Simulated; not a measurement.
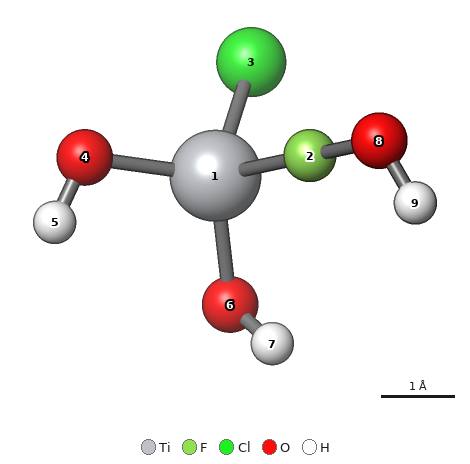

The structure as given in the input (ball-and-stick view, seen at a tilt; atoms are numbered from 1 in the order of the input). Sticks mark near contacts. Bond lengths as drawn: Cl–Ti 2.37 Å, F–O 1.53 Å, F–Ti 2.08 Å, H–O 1.01 Å and O–Ti 1.92 Å.

# Geometry relaxation, with input and output: TiH$_{3}$ClO$_{3}$F (part 1 of 2)

- system: TiH$_{3}$ClO$_{3}$F, multiplicity 2
- method: UHF/def2-SVP

The input holds or restrains some coordinates. It belongs to a series of runs on one base structure; here: pulled along the bonds that form and break, towards end A. Figures and captions count atoms from 1; the log counts them from 0 in places.

Log
```
The last accepted step is kept in [file] (removed where the run ends without a failure and the disk answers)
Engine: dft, aarch64-unknown-linux-gnu
Functional definition: HF
  exchange = exact_x
  correlation = 0
1293 factors; integrals over basis functions are off by at most 5.0e-4 eV
mean field evaluation 1: about -44425.1953 eV, gradient 5.1e1 eV
mean field evaluation 2: about -44425.3554 eV, gradient 5.1e1 eV
mean field evaluation 4: about -44437.1426 eV, gradient 2.0e1 eV
mean field evaluation 8: about -44439.1064 eV, gradient 1.1e0 eV
mean field evaluation 16: about -44440.2772 eV, gradient 1.0e0 eV
mean field evaluation 32: about -44440.3726 eV, gradient 1.0e-5 eV
mean field evaluation 64: about -44440.3495 eV, gradient 1.4e-1 eV
mean field evaluation 96: about -44440.3501 eV, gradient 3.4e-2 eV
mean field evaluation 128: about -44440.3510 eV, gradient 7.2e-2 eV
mean field evaluation 160: about -44440.0734 eV, gradient 1.7e-1 eV
mean field evaluation 192: about -44440.2692 eV, gradient 8.2e-1 eV
mean field evaluation 224: about -44439.1785 eV, gradient 2.2e0 eV
mean field evaluation 256: about -44429.3742 eV, gradient 4.5e1 eV
mean field evaluation 288: about -44440.1144 eV, gradient 4.5e-1 eV
mean field evaluation 320: about -44439.6153 eV, gradient 1.1e0 eV
mean field evaluation 352: about -44435.6274 eV, gradient 9.0e0 eV
mean field evaluation 384: about -44434.4005 eV, gradient 9.2e0 eV
mean field evaluation 416: about -44438.6962 eV, gradient 1.1e0 eV
mean field evaluation 448: about -44437.8828 eV, gradient 6.8e0 eV
mean field evaluation 480: about -44439.1652 eV, gradient 1.4e0 eV
mean field evaluation 512: about -44438.9927 eV, gradient 2.4e0 eV
mean field -44440.37256994 eV, -1633.1535691790 hartree, gradient 1.2e-7 eV, S^2 1.053869; 4 other end points of the search recorded, 0 dependent functions left out
the calculation of the forces begins
reference -44440.37256994 eV, -1633.1535691790 hartree; 38, 37 occupied and 82, 83 virtual orbitals, 1293 factors
relax step   1: F+E_penalty+E_count = -44440.37256994 eV  Δ(F+E_penalty+E_count) = +0.000e0 eV  max|allowed force component| = 3.959e0 eV/Å  E_restraint = 13.08750000 eV  max|allowed force component, restraints' pulls added| = 3.396e1 eV/Å  Δτ_max = 0.0000 Å  (805 SCF iters, accepted)
  distance F 1 - O 7 = 1.5300 Å
  distance Ti 0 - F 1 = 2.0800 Å
these checks for a lower state are left out or cut short: starts, cluster_reference, orbital_swaps, neighbouring_geometries, increment
1294 factors; integrals over basis functions are off by at most 6.8e-4 eV
mean field evaluation 544: about -44441.0897 eV, gradient 2.0e0 eV
mean field -44442.93032929 eV, -1633.2475651012 hartree, gradient 1.9e-5 eV, S^2 0.756504; 1 other end points of the search recorded, 0 dependent functions left out
[... from here on the field's lines of each further geometry are left out, up to the last ...]
relax step   2: F+E_penalty+E_count = -44442.93032929 eV  Δ(F+E_penalty+E_count) = -2.558e0 eV  max|allowed force component| = 7.786e0 eV/Å  E_restraint = 4.72613726 eV  max|allowed force component, restraints' pulls added| = 2.777e1 eV/Å  Δτ_max = 0.1926 Å  (179 SCF iters, accepted)
relax step   3: F+E_penalty+E_count = -44444.52920244 eV  Δ(F+E_penalty+E_count) = -1.599e0 eV  max|allowed force component| = 2.195e0 eV/Å  E_restraint = 0.82602838 eV  max|allowed force component, restraints' pulls added| = 7.380e0 eV/Å  Δτ_max = 0.1949 Å  (68 SCF iters, accepted)
relax step   4: F+E_penalty+E_count = -44444.89838641 eV  Δ(F+E_penalty+E_count) = -3.692e-1 eV  max|allowed force component| = 1.660e0 eV/Å  E_restraint = 0.04046711 eV  max|allowed force component, restraints' pulls added| = 1.120e0 eV/Å  Δτ_max = 0.1922 Å  (67 SCF iters, accepted)
relax step   5: F+E_penalty+E_count = -44444.96386512 eV  Δ(F+E_penalty+E_count) = -6.548e-2 eV  max|allowed force component| = 1.653e0 eV/Å  E_restraint = 0.03495557 eV  max|allowed force component, restraints' pulls added| = 1.657e0 eV/Å  Δτ_max = 0.1946 Å  (69 SCF iters, accepted)
relax step   6: F+E_penalty+E_count = -44444.98958072 eV  Δ(F+E_penalty+E_count) = -2.572e-2 eV  max|allowed force component| = 1.784e0 eV/Å  E_restraint = 0.02347821 eV  max|allowed force component, restraints' pulls added| = 1.505e0 eV/Å  Δτ_max = 0.1288 Å  (69 SCF iters, accepted)
relax step   7: F+E_penalty+E_count = -44445.09567075 eV  Δ(F+E_penalty+E_count) = -1.061e-1 eV  max|allowed force component| = 1.596e0 eV/Å  E_restraint = 0.02747473 eV  max|allowed force component, restraints' pulls added| = 2.261e-1 eV/Å  Δτ_max = 0.2000 Å  (100 SCF iters, accepted)
relax step   8: F+E_penalty+E_count = -44445.14506076 eV  Δ(F+E_penalty+E_count) = -4.939e-2 eV  max|allowed force component| = 1.500e0 eV/Å  E_restraint = 0.03147880 eV  max|allowed force component, restraints' pulls added| = 2.756e-1 eV/Å  Δτ_max = 0.1437 Å  (106 SCF iters, accepted)
relax step   9: F+E_penalty+E_count = -44445.16676402 eV  Δ(F+E_penalty+E_count) = -2.170e-2 eV  max|allowed force component| = 1.758e0 eV/Å  E_restraint = 0.02133769 eV  max|allowed force component, restraints' pulls added| = 3.919e-1 eV/Å  Δτ_max = 0.2000 Å  (105 SCF iters, accepted)
relax step  10: F+E_penalty+E_count = -44445.19697501 eV  Δ(F+E_penalty+E_count) = -3.021e-2 eV  max|allowed force component| = 1.651e0 eV/Å  E_restraint = 0.02717973 eV  max|allowed force component, restraints' pulls added| = 2.307e-1 eV/Å  Δτ_max = 0.2000 Å  (74 SCF iters, accepted)
relax step  11: F+E_penalty+E_count = -44445.19910807 eV  Δ(F+E_penalty+E_count) = -2.133e-3 eV  max|allowed force component| = 1.656e0 eV/Å  E_restraint = 0.02374005 eV  max|allowed force component, restraints' pulls added| = 4.102e-1 eV/Å  Δτ_max = 0.1155 Å  (77 SCF iters, accepted)
relax step  12: F+E_penalty+E_count = -44445.21151351 eV  Δ(F+E_penalty+E_count) = -1.241e-2 eV  max|allowed force component| = 1.619e0 eV/Å  E_restraint = 0.02388820 eV  max|allowed force component, restraints' pulls added| = 9.592e-2 eV/Å  Δτ_max = 0.1999 Å  (108 SCF iters, accepted)
relax step  13: F+E_penalty+E_count = -44445.16692180 eV  Δ(F+E_penalty+E_count) = +4.459e-2 eV  max|allowed force component| = 1.557e0 eV/Å  E_restraint = 0.04355292 eV  max|allowed force component, restraints' pulls added| = 1.677e0 eV/Å  Δτ_max = 0.1953 Å  (105 SCF iters, rejected (line search))
relax step  14: F+E_penalty+E_count = -44445.21521014 eV  Δ(F+E_penalty+E_count) = -3.697e-3 eV  max|allowed force component| = 1.609e0 eV/Å  E_restraint = 0.02614244 eV  max|allowed force component, restraints' pulls added| = 1.879e-1 eV/Å  Δτ_max = 0.0370 Å  (89 SCF iters, accepted)
relax step  15: F+E_penalty+E_count = -44445.21938360 eV  Δ(F+E_penalty+E_count) = -4.173e-3 eV  max|allowed force component| = 1.570e0 eV/Å  E_restraint = 0.02436906 eV  max|allowed force component, restraints' pulls added| = 8.743e-2 eV/Å  Δτ_max = 0.1000 Å  (89 SCF iters, accepted)
relax step  16: F+E_penalty+E_count = -44445.21414449 eV  Δ(F+E_penalty+E_count) = +5.239e-3 eV  max|allowed force component| = 1.521e0 eV/Å  E_restraint = 0.03278583 eV  max|allowed force component, restraints' pulls added| = 1.089e0 eV/Å  Δτ_max = 0.1463 Å  (87 SCF iters, rejected (line search))
relax step  17: F+E_penalty+E_count = -44445.22163062 eV  Δ(F+E_penalty+E_count) = -2.247e-3 eV  max|allowed force component| = 1.534e0 eV/Å  E_restraint = 0.02372547 eV  max|allowed force component, restraints' pulls added| = 2.059e-1 eV/Å  Δτ_max = 0.0714 Å  (71 SCF iters, accepted)
relax step  18: F+E_penalty+E_count = -44445.22469072 eV  Δ(F+E_penalty+E_count) = -3.060e-3 eV  max|allowed force component| = 1.515e0 eV/Å  E_restraint = 0.02511313 eV  max|allowed force component, restraints' pulls added| = 3.402e-1 eV/Å  Δτ_max = 0.0733 Å  (71 SCF iters, accepted)
relax step  19: F+E_penalty+E_count = -44445.22630207 eV  Δ(F+E_penalty+E_count) = -1.611e-3 eV  max|allowed force component| = 1.491e0 eV/Å  E_restraint = 0.02487264 eV  max|allowed force component, restraints' pulls added| = 2.524e-1 eV/Å  Δτ_max = 0.0312 Å  (71 SCF iters, accepted)
relax step  20: F+E_penalty+E_count = -44445.23612085 eV  Δ(F+E_penalty+E_count) = -9.819e-3 eV  max|allowed force component| = 1.438e0 eV/Å  E_restraint = 0.03298231 eV  max|allowed force component, restraints' pulls added| = 4.345e-1 eV/Å  Δτ_max = 0.1550 Å  (107 SCF iters, accepted)
relax step  21: F+E_penalty+E_count = -44445.23356494 eV  Δ(F+E_penalty+E_count) = +2.556e-3 eV  max|allowed force component| = 1.388e0 eV/Å  E_restraint = 0.02308647 eV  max|allowed force component, restraints' pulls added| = 1.812e-1 eV/Å  Δτ_max = 0.2000 Å  (107 SCF iters, accepted)
relax step  22: F+E_penalty+E_count = -44445.23969178 eV  Δ(F+E_penalty+E_count) = -6.127e-3 eV  max|allowed force component| = 1.339e0 eV/Å  E_restraint = 0.02230755 eV  max|allowed force component, restraints' pulls added| = 1.188e-1 eV/Å  Δτ_max = 0.0795 Å  (70 SCF iters, accepted)
relax step  23: F+E_penalty+E_count = -44445.23556023 eV  Δ(F+E_penalty+E_count) = +4.132e-3 eV  max|allowed force component| = 1.302e0 eV/Å  E_restraint = 0.04706481 eV  max|allowed force component, restraints' pulls added| = 1.553e0 eV/Å  Δτ_max = 0.1951 Å  (69 SCF iters, rejected (line search))
the calculation of the forces begins
reference -44445.24221313 eV, -1633.3325252653 hartree; 38, 37 occupied and 82, 83 virtual orbitals, 1295 factors
relax step  24: F+E_penalty+E_count = -44445.24221313 eV  Δ(F+E_penalty+E_count) = -2.521e-3 eV  max|allowed force component| = 1.377e0 eV/Å  E_restraint = 0.03449758 eV  max|allowed force component, restraints' pulls added| = 5.127e-1 eV/Å  Δτ_max = 0.0481 Å  (71 SCF iters, rejected (line search))
  distance F 1 - O 7 = 2.4632 Å
  distance Ti 0 - F 1 = 1.7954 Å
relax step  25: F+E_penalty+E_count = -44445.23969178 eV  Δ(F+E_penalty+E_count) = +0.000e0 eV  max|allowed force component| = 1.339e0 eV/Å  E_restraint = 0.02230755 eV  max|allowed force component, restraints' pulls added| = 1.188e-1 eV/Å  Δτ_max = 0.0000 Å  (70 SCF iters, accepted)
  distance F 1 - O 7 = 2.4423 Å
  distance Ti 0 - F 1 = 1.7935 Å
1295 factors; integrals over basis functions are off by at most 7.8e-4 eV
mean field evaluation 896: about -44445.2046 eV, gradient 5.7e-1 eV
mean field evaluation 928: about -44445.1089 eV, gradient 5.3e0 eV
mean field evaluation 960: about -44434.4156 eV, gradient 3.5e1 eV
mean field evaluation 992: about -44440.5053 eV, gradient 4.3e0 eV
mean field evaluation 1024: about -44438.8510 eV, gradient 2.1e1 eV
mean field evaluation 1056: about -44437.3303 eV, gradient 2.3e1 eV
mean field evaluation 1088: about -44445.1753 eV, gradient 1.5e-1 eV
```

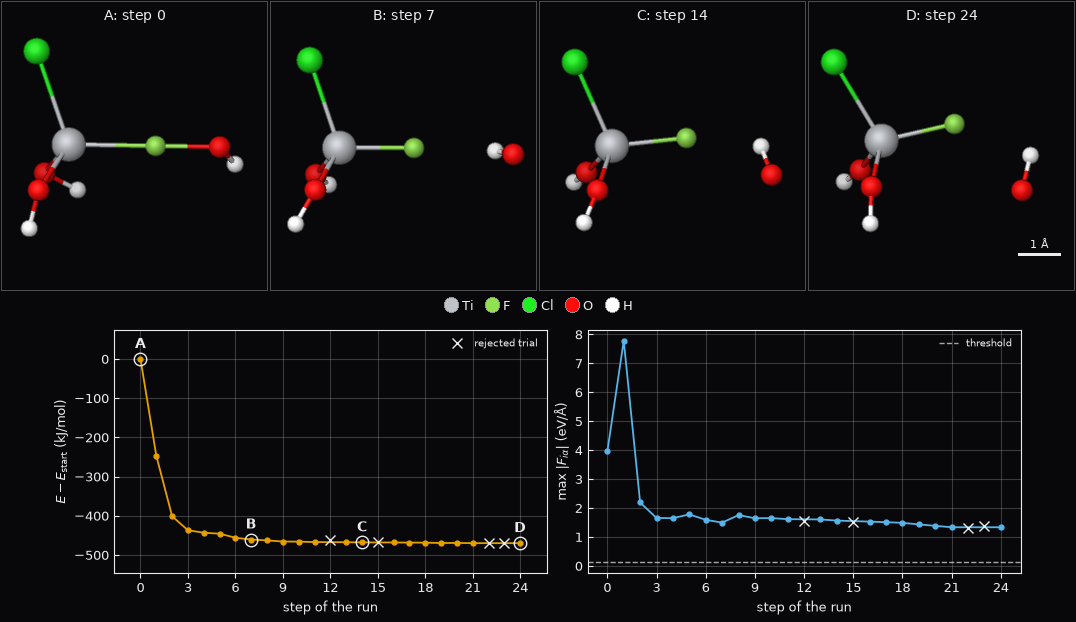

Frames of the restrained relaxation (ball-and-stick view, seen at a tilt) above the curves, on which the letters mark them (the first geometry is step 0 here and step 1 in the log).

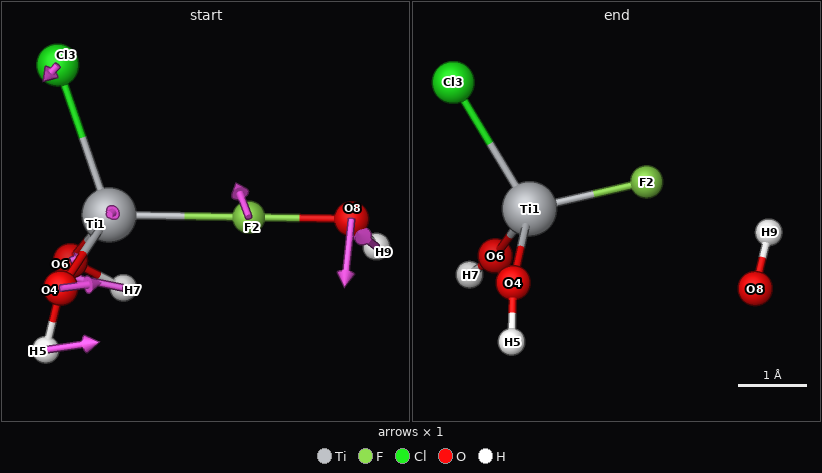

Before (left) and after (right) the restrained relaxation, at one scale (ball-and-stick view, seen at a tilt). The pink arrows give the displacements, at true length. The energy falls by 469.6 kJ/mol in 24 geometry steps. The largest force component goes from 4 to 1.3 eV/Å. The line search rejected the trial steps at points 12, 15, 22, 23 (counted from 0) and went back. The atom that moves furthest after the best rigid fit is O8 (1.11 Å). Largest moves by element: O 1.11 Å, H 1.05 Å, F 0.73 Å, Cl 0.37 Å, Ti 0.29 Å. Among the contacts that change: F2–O8 1.530 → 2.442 Å, Ti1–F2 2.080 → 1.793 Å, Ti1–O6 1.919 → 1.721 Å, Ti1–O4 1.919 → 1.725 Å. Among the angles that change: Ti1–O6–H7 109.5° → 171.1°, Ti1–O4–H5 109.5° → 151.0°. (Atoms are counted from 1 in the order of the input.)

```
mean field -44445.23969178 eV, -1633.3324326076 hartree, gradient 3.2e-7 eV, S^2 0.754639; 4 other end points of the search recorded, 0 dependent functions left out
the calculation of the forces begins
reference -44445.23969178 eV, -1633.3324326076 hartree; 38, 37 occupied and 82, 83 virtual orbitals, 1295 factors
Total energy: -44445.23969178 eV, -1633.3324326076 hartree
Atom 0 at     0.040959    -0.276022     0.116833 Å, force     0.326226    -0.243529     1.080648 eV/Å
Atom 1 at     0.462482    -0.566356     1.835699 Å, force     0.027599    -0.015214    -1.339344 eV/Å
Atom 2 at     1.921078    -0.193798    -1.070354 Å, force     0.017933     0.012363    -0.016694 eV/Å
Atom 3 at    -0.812894     1.216335    -0.026632 Å, force    -0.072095     0.081681     0.007393 eV/Å
Atom 4 at    -1.614493     1.715944    -0.001508 Å, force     0.018306     0.033927     0.004955 eV/Å
Atom 5 at    -0.929582    -1.589088    -0.427137 Å, force    -0.019527    -0.047645    -0.015254 eV/Å
Atom 6 at    -1.363880    -2.320787    -0.834087 Å, force    -0.028943    -0.028256    -0.015840 eV/Å
Atom 7 at    -0.883406     0.538988     3.547913 Å, force    -0.322310     0.243770     0.292646 eV/Å
Atom 8 at    -0.129465    -0.022716     3.699674 Å, force     0.052810    -0.037097     0.001491 eV/Å
Dipole moment:    -0.580293    -0.285249    -0.298394 e Å
```

Trajectory as extended XYZ (Å, eV, eV/Å), 25 frames, from step=1 to step=25
```
9
Properties=species:S:1:pos:R:3:forces:R:3 step=1 energy=-44440.37257
Ti    0.0000    0.0000    0.0000   -0.3779   0.7644  -3.9591
F     0.0000    0.0000    2.0800   -0.5004  -0.5219   0.5376
Cl    2.2349    0.0000   -0.7892   -0.7461  -0.0394   0.6084
O    -0.9043    1.5667   -0.6394   -2.1139  -2.6923   0.6814
H    -1.8621    1.3360   -0.8617    2.8111   0.9897   0.4104
O    -0.9043   -1.5667   -0.6394   -0.5971   0.0187   3.8019
H    -1.3590   -2.0324    0.1330    1.1048   1.0057  -2.5482
O     0.0000    0.0000    3.6100   -0.6250  -1.1243   2.1555
H    -0.5144   -0.8011    3.9471    1.0446   1.5995  -1.6879
9
Properties=species:S:1:pos:R:3:forces:R:3 step=2 energy=-44442.93033
Ti    0.0086    0.0113   -0.0593   -1.1854  -0.0385   2.1153
F    -0.0092   -0.0009    1.8877   -0.2048  -0.2968  -7.7860
Cl    2.2164   -0.0016   -0.7629   -1.7592   0.0333   0.4306
O    -0.9243    1.5307   -0.5998    0.6290  -3.3974   0.5653
H    -1.8360    1.3478   -0.8685    0.8165   0.5429   0.1495
O    -0.8996   -1.5520   -0.5834    1.1998   2.7731   1.8173
H    -1.3581   -2.0316    0.1178    0.3621   0.2062  -0.7556
O     0.0093    0.0051    3.7686   -0.6306  -0.9974   3.9935
H    -0.5163   -0.8062    3.9402    0.7726   1.1747  -0.5300
9
Properties=species:S:1:pos:R:3:forces:R:3 step=3 energy=-44444.52920
Ti   -0.0032    0.0092   -0.0363   -0.3455  -0.0369  -1.3395
F    -0.0141   -0.0046    1.6928   -0.1512  -0.1708  -1.1038
Cl    2.1871   -0.0010   -0.7560   -1.2509   0.0250   0.3355
O    -0.9139    1.4857   -0.5940    0.2014  -2.1949   0.4106
H    -1.8259    1.3538   -0.8657    0.5834   0.4418   0.0513
O    -0.8839   -1.5137   -0.5585    0.5759   1.6935   1.4630
H    -1.3517   -2.0274    0.1066    0.3273   0.1625  -0.7140
O     0.0105    0.0035    3.9108   -0.2013  -0.2984   1.0222
H    -0.5141   -0.8030    3.9407    0.2609   0.3782  -0.1254
9
Properties=species:S:1:pos:R:3:forces:R:3 step=4 energy=-44444.89839
Ti    0.0043   -0.0018   -0.0839    0.0048   0.3572   1.6604
F    -0.0657   -0.0433    1.6977   -0.0112  -0.1271  -1.4554
Cl    2.0659    0.0032   -0.7953    0.6617  -0.0255  -0.2789
O    -0.8732    1.3979   -0.6371   -0.5546  -0.0691  -0.1928
H    -1.7886    1.3403   -0.8906    0.1755   0.3663  -0.0727
O    -0.8827   -1.4148   -0.5797   -0.3675  -0.4924   0.3535
H    -1.2987   -2.0006    0.0457    0.0303  -0.0921  -0.4080
O     0.0234    0.0141    4.1023   -0.3158  -0.4965   0.4295
H    -0.4941   -0.7924    3.9814    0.3768   0.5791  -0.0355
```

Cost: the run behind this (9 atoms in its input) took 82 s on 4 threads of Arm Neoverse V2, with a peak memory of 0.6 GiB. The command was `dft run input.yaml --threads 4 --pin off --max-ram 5120MiB --backend cpu --events-out ev --progress --plain --runs-dir out`. The host was shared, and the program was a development build.
